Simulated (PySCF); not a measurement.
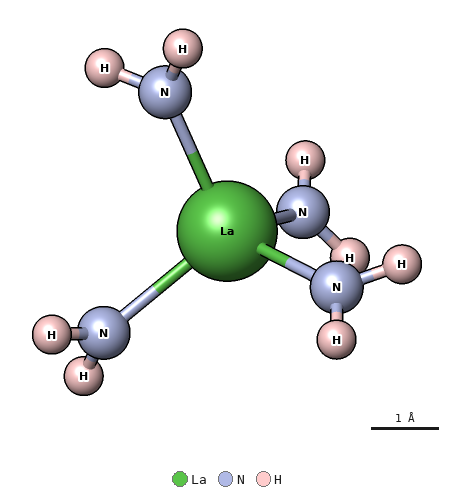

Fig. 1: The structure as given in the input (ball-and-stick view, seen at a tilt). Sticks mark near contacts. Bond lengths as drawn: H–N 1.03 Å and La–N 2.40 Å.

# LaN$_{4}$H$_{8}$ (charge −1): single-point calculation

System: LaN$_{4}$H$_{8}$, charge −1.
Method: RKS BP86, La lcecp-1-SVP with ECP46, N def2-SVP, H def2-SVP; non-relativistic Hamiltonian with a scalar-relativistic core potential; density fitting (PySCF 2.14.0).

It belongs to a series of runs on one base structure; here: finer grid at the relaxed geometry.

Output
```
init E= -255.444846025782
  HOMO = 0.000895009738176986  LUMO = 0.108146244201677  gap/eV = 2.91845
cycle= 1 E= -255.444846028308  delta_E= -2.53e-09  |g|= 2.77e-05  |ddm|= 0.000256
  HOMO = 0.000896112907850418  LUMO = 0.108145954504412  gap/eV = 2.91842
cycle= 2 E= -255.444846027484  delta_E= 8.24e-10  |g|= 6.46e-05  |ddm|= 8.49e-05
  HOMO = 0.000894624184782953  LUMO = 0.108145455700178  gap/eV = 2.91844
cycle= 3 E= -255.444846028493  delta_E= -1.01e-09  |g|= 3.68e-06  |ddm|= 6.2e-05
  HOMO = 0.000894376130470145  LUMO = 0.108145474772382  gap/eV = 2.91845
cycle= 4 E= -255.444846028494  delta_E= -1.02e-12  |g|= 2.21e-06  |ddm|= 5.55e-06
  HOMO = 0.000895028470791457  LUMO = 0.108145513287081  gap/eV = 2.91843
Extra cycle  E= -255.444846028487  delta_E= 6.82e-12  |g|= 5.64e-06  |ddm|= 7.4e-06
converged SCF energy = -255.444846028487
```

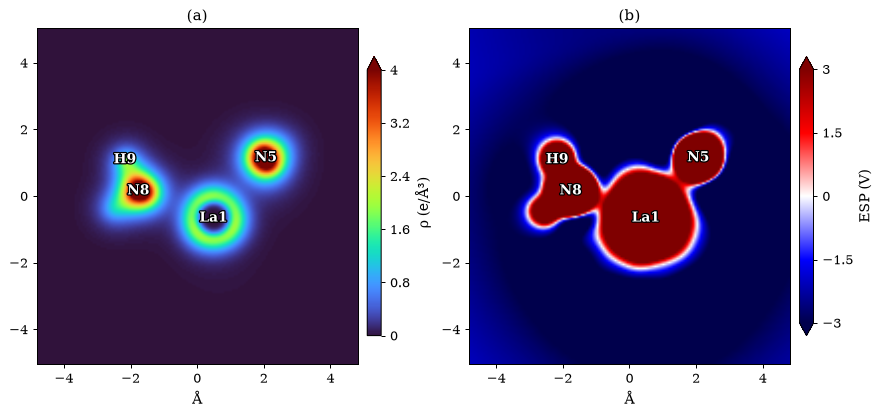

Fig. 2: (a) total electron density; (b) molecular electrostatic potential on the plane of atoms N5, La1 and N8. Atoms in the plane: La, N and H. La–N (2.40 Å): ρ at the midpoint is about 0.47 e/Å³. N–H (1.03 Å): ρ at the midpoint is about 2.6 e/Å³, with its minimum of 2.1 e/Å³ about 0.7 Å from N.

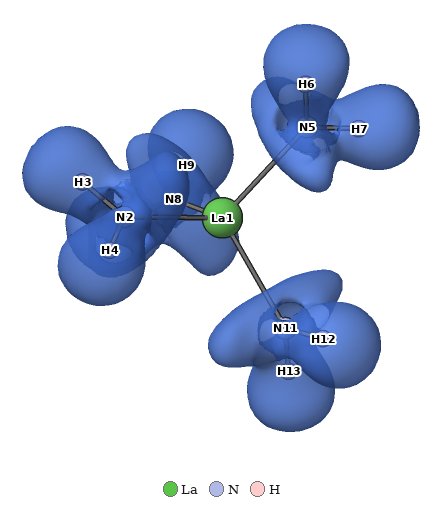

Fig. 3: Isosurface of the ELF at 0.75 (blue), seen at a tilt. Core shells and regions of very low density are left out. Values along some short contacts: La–N (2.40 Å): the ELF peaks at about 0.90 in the valence shell of N, 0.6 Å from its nucleus, and drops to about 0.20 between the two atoms. N–H (1.03 Å): the ELF climbs to about 1 towards the hydrogen, as it does in any bond to H; a covalent bond by its length.

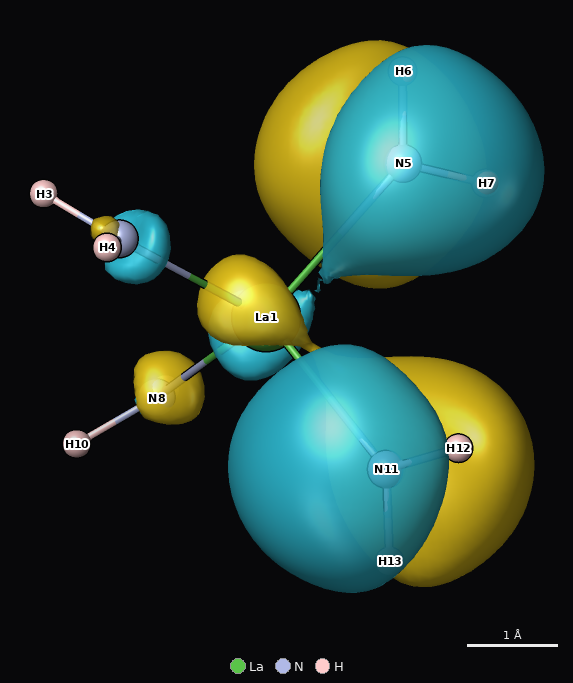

Fig. 4: The HOMO at ±0.06 Å⁻³ᐟ² (yellow and cyan are the two phases), seen face on. Its energy is 0.02 eV.

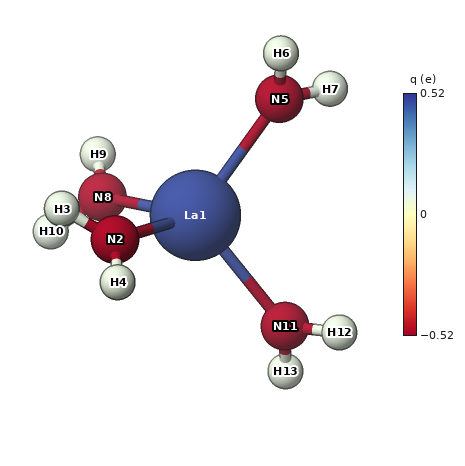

Fig. 5: Mulliken charges, as the colour of each atom (ball-and-stick view, seen at a tilt; atoms are numbered from 1 in the order of the input; Mulliken charges depend strongly on the basis). By element: La +0.48, N −0.50 and H +0.06 to +0.07 e.

This output came from the following input.

Input file
```python
mol = gto.M(atom='''
La    -0.00009    -0.00000     0.00000
N      1.43953     1.40496     1.30608
H      2.31063     1.04981     1.73643
H      1.45713     2.42105     1.48753
N     -1.43962    -1.30613     1.40508
H     -1.45675    -1.48747     2.42129
H     -2.31087    -1.73628     1.05045
N      1.43953    -1.40496    -1.30608
H      1.45713    -2.42105    -1.48753
H      2.31063    -1.04981    -1.73643
N     -1.43962     1.30613    -1.40508
H     -2.31087     1.73628    -1.05045
H     -1.45675     1.48747    -2.42129''',
    basis={'La': 'lcecp-1-SVP', 'N': 'def2-SVP', 'H': 'def2-SVP'},
    ecp={'La': 'lcecp-1-SVP'},
    charge=-1, spin=0)
mf = dft.RKS(mol, xc='B88,P86')
mf.grids.atom_grid = (75, 302)  # f atoms: at least (60, 302), unpruned
mf = mf.density_fit()  # La AutoAux, N def2-universal-JKFIT, H def2-universal-JKFIT
mf.conv_tol = 1e-09; mf.max_cycle = 55
mf.kernel(dm0)
```

The script is an equivalent of the set-up of the self-consistent field. The run itself was carried out by a driver, which started from the orbitals of the step before it where there was one and computed the further properties.

Launch command:
```bash
OMP_NUM_THREADS=2 python <driver script>
```

Results in brief

- outcome: converged
- total energy: −255.444846 hartree
- HOMO: 0.02 eV
- LUMO: 2.94 eV
- largest force (length of the vector): 0.009 eV/Å
- hardware: 2 threads of Arm Neoverse V1, 24 GiB of memory available, shared host
- wall time: 30 s (CPU time 61 s)
- peak memory: 3.2 GiB

Remarks

The highest filled orbital lies above zero: either the extra electron isn't bound at this level, or the self-interaction error of the functional lifts the level.
